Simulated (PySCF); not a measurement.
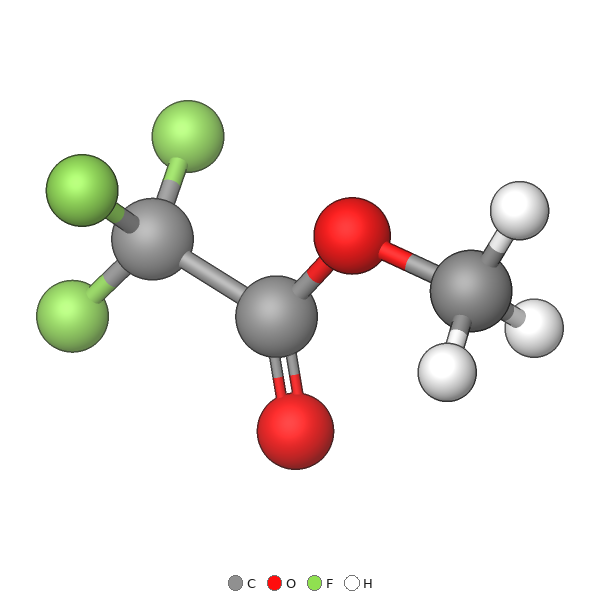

The computed structure is the end point of a GFN2-xTB optimisation. No frequency run is at hand to confirm it as a minimum.

Give the structural formula.

SMILES: COC(=O)C(F)(F)F

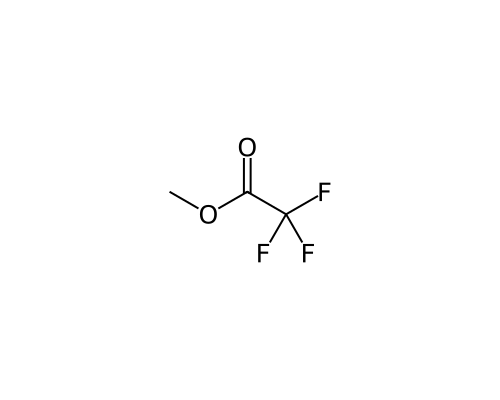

Timing: the TDDFT CAM-B3LYP/def2-SVPD run behind this (11 atoms in its input) took 35 s of wall time on one thread (processor not recorded).
